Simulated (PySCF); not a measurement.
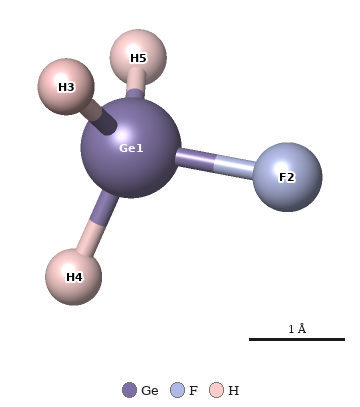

The input geometry (ball-and-stick view, seen at a tilt; atoms are numbered from 1 in the order of the input). Sticks mark near contacts. Bond lengths as drawn: F–Ge 1.74 Å and Ge–H 1.53 Å.

# Frequency calculation of GeH3F

GeH3F, computed with RKS PBE0-D4/def2-TZVP, density fitting (PySCF 2.14.0).

The geometry comes from this level: PBE0-D4/def2-TZVP.

### Input
```python
import json, numpy as np
from pyscf import gto, scf, dft, mp, cc
EV, BOHR = 27.211386245988, 0.529177210903
mol = gto.M(atom="""
Ge -0.452732 -0.202804 -1.305430
F 0.301554 -1.322233 -0.204778
H 0.450954 1.035156 -1.344413
H -1.839468 0.100154 -0.725879
H -0.526158 -0.918721 -2.659526
""", basis="def2-tzvp", charge=0, spin=0, max_memory=8670, verbose=0)
def mean_field(mol, dm=None):
    mf = dft.RKS(mol, xc="pbe0").density_fit()
    mf.conv_tol = 1e-9; mf.grids.level = 4
    mf.kernel(dm0=dm)
    if not mf.converged: mf = mf.newton().run(mf.mo_coeff, mf.mo_occ)
    assert mf.converged
    return mf
def d4(mol):
    from pyscf.dispersion.dftd4 import DFTD4Dispersion
    real = gto.M(atom=[(mol.atom_pure_symbol(i), mol.atom_coord(i)) for i in range(5)], unit='B', charge=mol.charge, spin=None, basis='def2-svp', verbose=0)
    r = DFTD4Dispersion(real, xc="pbe0", atm=True).get_dispersion(grad=True); return r["energy"], r["gradient"]
def energy_and_gradient(mol, dm=None):
    mf = mean_field(mol, dm); e, g = d4(mol)
    return mf, (mf.e_tot + e) * EV, (mf.nuc_grad_method().kernel()[:5] + g) * EV / BOHR
out = {}
from pyscf.hessian import thermo
mf = mean_field(mol); n = mol.natm; h = mf.Hessian().kernel(); x0 = mol.atom_coords()
for i in range(n):
    for a in range(3):
        g = []
        for s in (1, -1):
            x = x0.copy(); x[i, a] += s * 0.005; g.append(d4(mol.set_geom_(x, unit='B', inplace=False))[1])
        h[i, :, a, :] += (g[0] - g[1]) / 0.01
for i in range(n): h[i, i] -= h[i].sum(0)  # translational sum rule: the analytic Hessian lacks the grid's response
w = thermo.harmonic_analysis(mol, h, imaginary_freq=False)['freq_wavenumber']; r = w[w > 0] * 1.239842e-4; T = [298.15, 498.15, 698.15, 898.15]
print("Vibrations: " + " ".join(f"{a:.2f}" for a in w) + f" cm⁻¹, zero-point energy {r.sum() / 2:.6f} eV")
A = [r.sum() / 2 + 8.617333e-5 * t * np.log(1 - np.exp(-r / 8.617333e-5 / t)).sum() for t in T]
out.update(energy=(mf.e_tot + d4(mol)[0]) * EV, converged=True, hessian=(h.transpose(0, 2, 1, 3).reshape(3 * n, -1) * EV / BOHR**2).round(5).tolist(), temperatures=T, free_energy=A)
out['s2'] = mf.spin_square()[0]; out['nelec'] = mol.nelec
print(f"Total energy {out['energy']:.6f} eV, <S^2> {out['s2']:.4f}")
json.dump(out, open("out.json", "w"), default=float)
```

Machine: 4 threads of Arm Neoverse V1, 23 GiB of memory available, shared host.

Launched with:
```bash
OMP_NUM_THREADS=4 python run.py
```

### Log
```
Vibrations: 635.81 636.26 699.40 870.25 870.52 872.68 2177.22 2186.67 2187.50 cm⁻¹, zero-point energy 0.690363 eV
Total energy -59276.073320 eV, <S^2> 0.0000
```

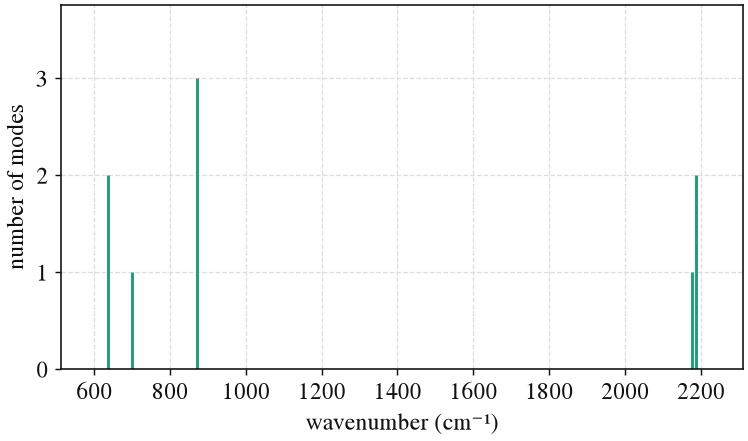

Harmonic vibrational wavenumbers from the force constants; neighbouring modes closer than 7 cm⁻¹ are counted in one stick. 9 modes from 636 to 2187 cm⁻¹, none imaginary.

### Summary

| quantity | value |
| --- | --- |
| outcome | converged |
| total energy | −59276.0733 eV |
| wall time | 35 s (CPU time 2.1 min) |
| peak memory | 1.3 GiB |
